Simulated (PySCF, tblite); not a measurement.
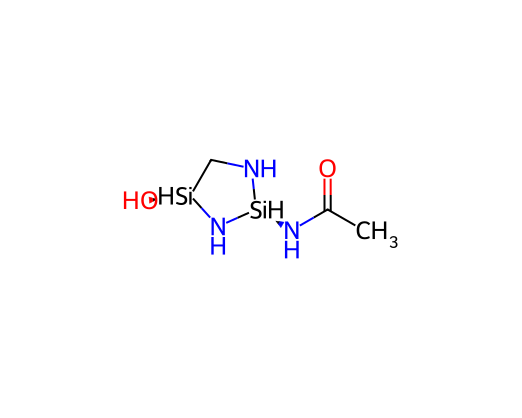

Skeletal drawing of a molecule.

Question: Transcribe the drawing into SMILES.

Answer: CC(=O)N[Si@@H]1NC[Si@H](O)N1

Question: Give the formula, hydrogens included.

Answer: C3H11N3O2Si2.

Question: An optimisation with GFN2-xTB gave a structure of which point group?

Answer: C1.

More results for the same structure follow; atom numbers are the same in all pictures, views and colours differ. The geometry was computed by an optimisation with GFN2-xTB. A GFN2-xTB frequency run at this geometry shows a minimum.

Quadrupole coupling

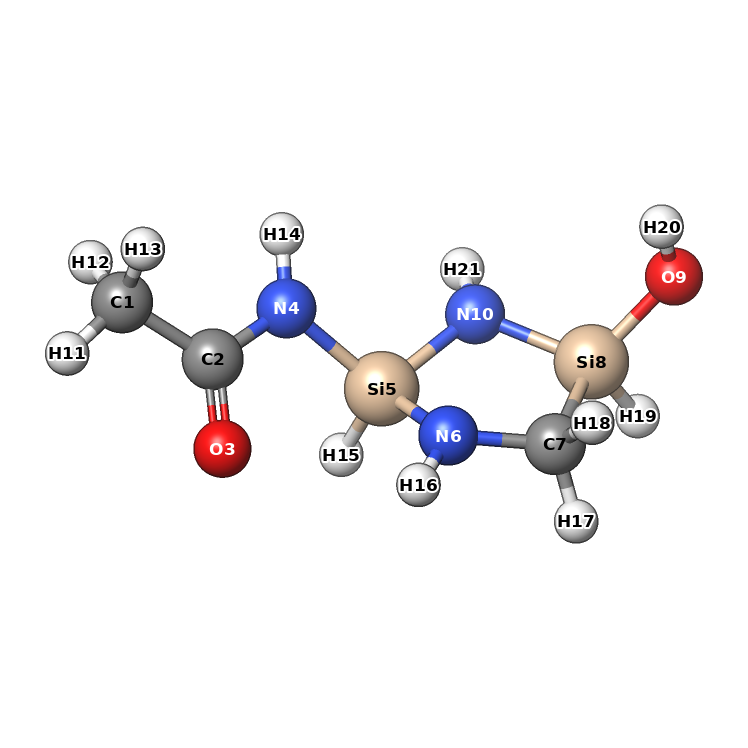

A GFN2-xTB frequency run at this geometry shows a minimum. Electric field gradients from the ground-state density, PBE0/pcSseg-1 (PySCF 2.14.0), non-relativistic apart from any core potentials.

Give the largest field-gradient component, the quadrupole coupling constant and the asymmetry for 17O at O3 (Q = −25.6 mb), 14N at N4 (Q = 20.44 mb), 14N at N6 (Q = 20.44 mb), 17O at O9 (Q = −25.6 mb), 14N at N10 (Q = 20.44 mb), 2H at H11 (Q = 2.86 mb), 2H at H12 (Q = 2.86 mb), 2H at H13 (Q = 2.86 mb), 2H at H14 (Q = 2.86 mb).

```tsv
atom	V_zz (a.u.)	e²qQ/h (MHz)	η
O3	−1.463	8.80	0.09
N4	−0.653	−3.13	0.69
N6	−1.039	−4.99	0.44
O9	1.505	−9.05	0.40
N10	−0.631	−3.03	0.71
H11	0.313	0.210	0.01
H12	0.312	0.210	0.03
H13	0.312	0.210	0.03
H14	0.425	0.285	0.14
```

Ring current

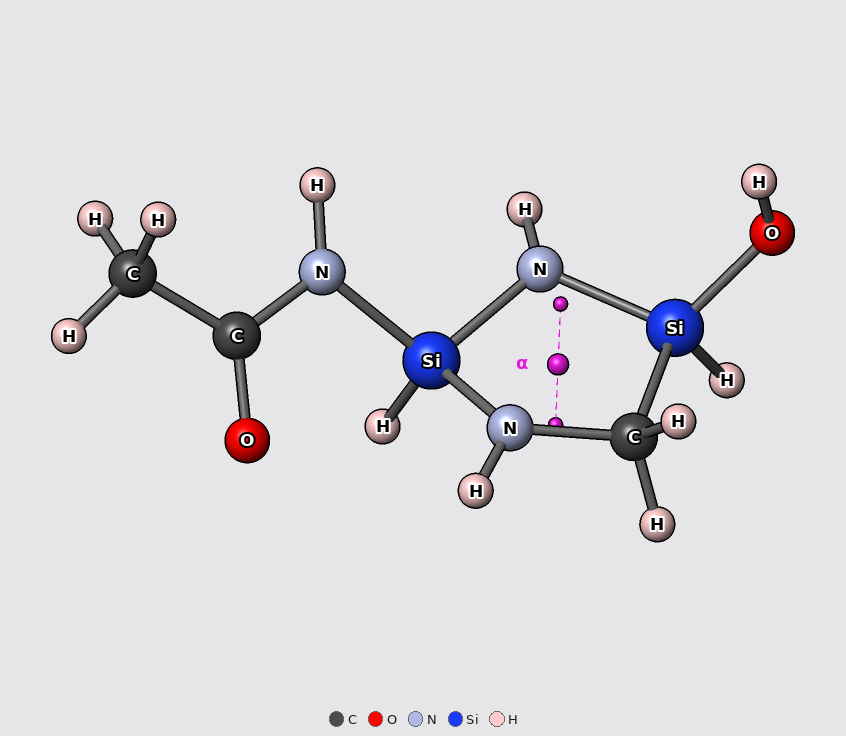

The small points mark where nucleus-independent chemical shifts (NICS) were computed: at the centre of each lettered ring and 1 Å above and below it. A GFN2-xTB frequency run at this geometry shows a minimum. Method: GIAO PBE0/pcSseg-1 NMR shielding, non-relativistic, gas phase (PySCF 2.14.0).

Give NICS(0), NICS(1) and the out-of-plane component NICS(1)zz for each ring (means of the two sides).

| ring | members | NICS(0) | NICS(1) | NICS(1)zz |
| --- | --- | --- | --- | --- |
| α | CN2Si2 | −5.7 | −2.6 | −0.7 |

Values in ppm.

Question: What do the values say about the ring currents?

Answer: Ring α: weak, as in a non-aromatic ring. NICS is one index among several.

NMR shielding

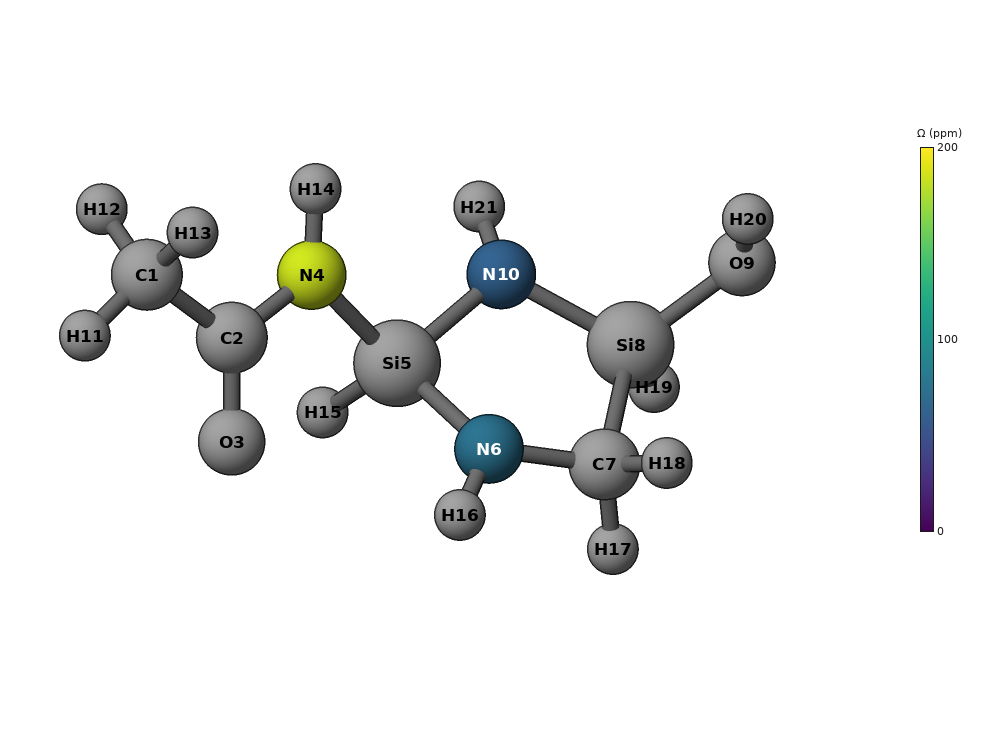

The N atoms are coloured by the span of their shielding tensor. A GFN2-xTB frequency run at this geometry shows a minimum. Level of theory: GIAO PBE0/pcSseg-1 NMR shielding, non-relativistic, gas phase (PySCF 2.14.0). Principal shieldings σ11 ≤ σ22 ≤ σ33, span Ω = σ33 − σ11, skew κ = 3(σiso − σ22)/Ω.

Question: Which N atom has the most anisotropic shielding?

Answer: N4, with a span of 184 ppm.

Give the shielding tensors of the N atoms.

```
atom    σ11    σ22    σ33   σiso      Ω      κ
  N4   19.9  140.8  203.7  121.4  183.8  −0.32
  N6  210.8  224.7  285.4  240.3   74.6   0.63
 N10  184.6  233.8  246.5  221.6   61.9  −0.59
```

Shieldings and span in ppm.

Electronic properties

A GFN2-xTB frequency run at this geometry shows a minimum. Properties computed with PBE0/pcSseg-1, gas phase (PySCF 2.14.0).

Computed properties:

- dipole moment: 3.68 D
- HOMO energy (Kohn–Sham orbital): −6.60 eV
- LUMO energy (Kohn–Sham orbital): 0.43 eV
- HOMO–LUMO gap: 7.03 eV

The geometry is semi-empirical. Around Si such bond lengths and angles can be off by a tenth of an ångström or more and by several degrees, and values that hang on the shape move with them.

Wall-clock with 21 atoms in the input: PBE0/pcSseg-1 NMR shielding in PySCF, 99 s, on one thread of Arm Neoverse N1. Time covers all that its run computed. The hosts were shared with other jobs.
